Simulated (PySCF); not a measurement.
# C₆H₁₂FN: NMR shielding calculation

- system: C₆H₁₂FN
- method: GIAO PW91/3-21G NMR shielding, non-relativistic, gas phase (PySCF 2.14.0)

The geometry comes from this level: GFN2-xTB. It belongs to a series of runs on one base structure; here: PW91/3-21G; guess atom; conv 1e-11. Figures and captions count atoms from 1; the log counts them from 0 in places.

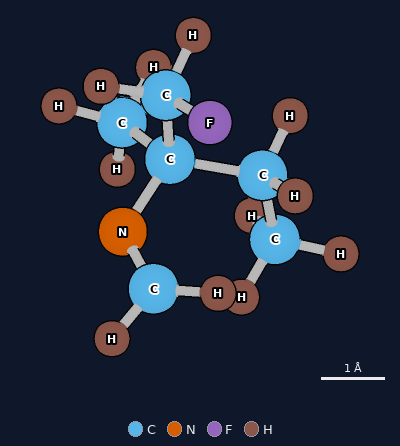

Figure 1. The structure (ball-and-stick view, seen at a tilt).

Results in brief:

```json
{"quantity": "outcome", "value": "converged"}
{"quantity": "total energy", "value": "−388.128924 hartree"}
{"quantity": "HOMO", "value": "−4.90 eV"}
{"quantity": "LUMO", "value": "−0.84 eV"}
{"quantity": "dipole moment", "value": "1.10 D"}
{"quantity": "isotropic shielding, C", "value": "73.8 to 194.5 ppm"}
{"quantity": "isotropic shielding, N", "value": "−69.0 ppm"}
{"quantity": "isotropic shielding, F", "value": "425.5 ppm"}
{"quantity": "isotropic shielding, H", "value": "24.5 to 32.3 ppm"}
{"quantity": "hardware", "value": "1 CPU thread, shared host"}
{"quantity": "wall time", "value": "19 s"}
{"quantity": "peak memory", "value": "0.65 GiB"}
```

Notes:

Settings chosen away from the usual ones: PW91/3-21G; guess atom; conv 1e-11.

The input:
```
{"job": {"kind": "nmr", "xc": "PW91", "basis": "3-21G", "pop": false, "scf": {"guess": "atom", "conv": 1e-11}}, "charge": 0, "multiplicity": 1}
C     -0.404252     2.173857     0.322470
N     -0.892814     1.052051     0.577808
C     -0.479946    -0.166393    -0.087463
C     -0.922517    -1.321014     0.817956
C      1.019945    -0.264938    -0.431909
C      1.936224    -0.160825     0.781728
C     -1.296059    -0.250116    -1.391067
F     -0.920801     0.730658    -2.274630
H     -0.817166     3.025010     0.847341
H      0.397374     2.388320    -0.387616
H     -1.999224    -1.284266     0.958236
H     -0.648590    -2.279226     0.384306
H     -0.453618    -1.222447     1.791675
H      1.270163     0.522615    -1.145181
H      1.187532    -1.220760    -0.933178
H      1.708028     0.729574     1.363813
H      2.972994    -0.102856     0.457972
H      1.830583    -1.029479     1.426104
H     -2.360788    -0.100616    -1.188525
H     -1.132215    -1.208470    -1.892874
```

The first line tells a small driver script what to run in PySCF; the rest is the geometry in Å.

Command:
```bash
OMP_NUM_THREADS=1 python <driver script> task.json out
```

The program's output:
```
final grid: 154312 points
cycle   1  E = -387.7176168156  dE =  1.770e+00  |g| = 1.287e+00  |ddm| = 4.499e+00
cycle   2  E = -387.2153645445  dE =  5.023e-01  |g| = 1.809e+00  |ddm| = 3.905e+00
cycle   3  E = -388.0440893118  dE = -8.287e-01  |g| = 5.855e-01  |ddm| = 3.029e+00
cycle   4  E = -388.1261234547  dE = -8.203e-02  |g| = 1.072e-01  |ddm| = 6.104e-01
cycle   5  E = -388.1285061223  dE = -2.383e-03  |g| = 4.158e-02  |ddm| = 1.640e-01
cycle   6  E = -388.1288990574  dE = -3.929e-04  |g| = 9.943e-03  |ddm| = 6.434e-02
cycle   7  E = -388.1289216525  dE = -2.260e-05  |g| = 2.938e-03  |ddm| = 1.511e-02
cycle   8  E = -388.1289236327  dE = -1.980e-06  |g| = 7.078e-04  |ddm| = 4.459e-03
cycle   9  E = -388.1289237369  dE = -1.042e-07  |g| = 1.870e-04  |ddm| = 8.496e-04
cycle  10  E = -388.1289237439  dE = -7.018e-09  |g| = 7.120e-05  |ddm| = 3.011e-04
cycle  11  E = -388.1289237450  dE = -1.139e-09  |g| = 1.219e-05  |ddm| = 9.631e-05
cycle  12  E = -388.1289237451  dE = -4.172e-11  |g| = 2.659e-06  |ddm| = 1.897e-05
cycle  13  E = -388.1289237451  dE =  2.842e-12  |g| = 3.248e-06  |ddm| = 7.217e-06
cycle  14  E = -388.1289237451  dE = -5.002e-12  |g| = 2.225e-07  |ddm| = 3.762e-06
converged SCF energy = -388.1289237451

GIAO shielding tensors (ppm)
atom      isotropic    diamagn.    paramagn.     s11        s22        s33       span
  0 C       73.821     253.440    -179.619     -6.500     70.542    157.421    163.921
  1 N      -68.961     326.940    -395.901   -396.760    -75.069    264.947    661.708
  2 C      142.245     234.734     -92.489    134.454    140.520    151.760     17.307
  3 C      181.142     246.758     -65.616    158.360    182.923    202.144     43.784
  4 C      180.263     241.541     -61.278    162.440    183.854    194.495     32.055
  5 C      194.546     245.611     -51.065    185.911    193.259    204.467     18.556
  6 C      122.716     241.937    -119.221     90.686    114.048    163.413     72.727
  7 F      425.538     468.312     -42.774    386.975    418.969    470.669     83.694
  8 H       24.946      29.076      -4.130     23.572     24.392     26.874      3.302
  9 H       24.546      30.441      -5.895     21.976     24.499     27.164      5.188
 10 H       31.671      31.642       0.030     28.155     29.337     37.522      9.367
 11 H       32.280      31.581       0.699     28.366     30.196     38.279      9.914
 12 H       31.118      30.748       0.370     26.945     30.405     36.004      9.058
 13 H       30.034      31.551      -1.517     24.644     30.507     34.951     10.308
 14 H       31.747      32.106      -0.359     26.940     31.301     37.000     10.060
 15 H       32.126      30.017       2.109     26.718     32.059     37.600     10.882
 16 H       32.118      30.736       1.382     27.084     29.421     39.850     12.766
 17 H       31.901      30.463       1.438     26.893     31.038     37.773     10.880
 18 H       28.300      29.901      -1.601     23.795     28.991     32.115      8.319
 19 H       28.482      29.964      -1.482     24.213     29.513     31.720      7.507
```

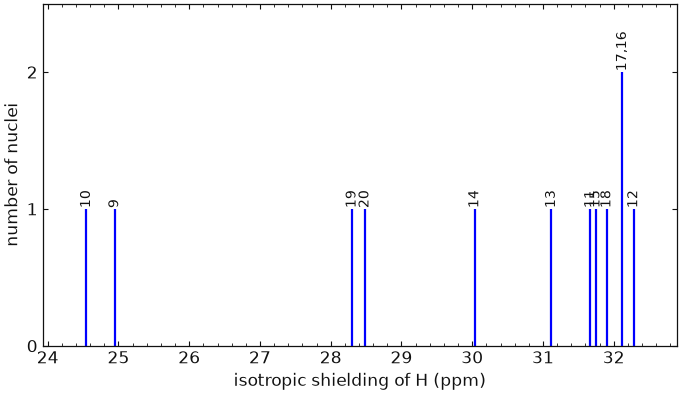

Figure 2. Isotropic shieldings of the hydrogen nuclei in this fixed geometry, labelled by atom number; shielding grows to the right, so chemical shift grows to the left. The least shielded is H10 (24.5 ppm), the most shielded H12 (32.3 ppm).

Hardware: one thread of Arm Neoverse V1. The machine was shared with other jobs.
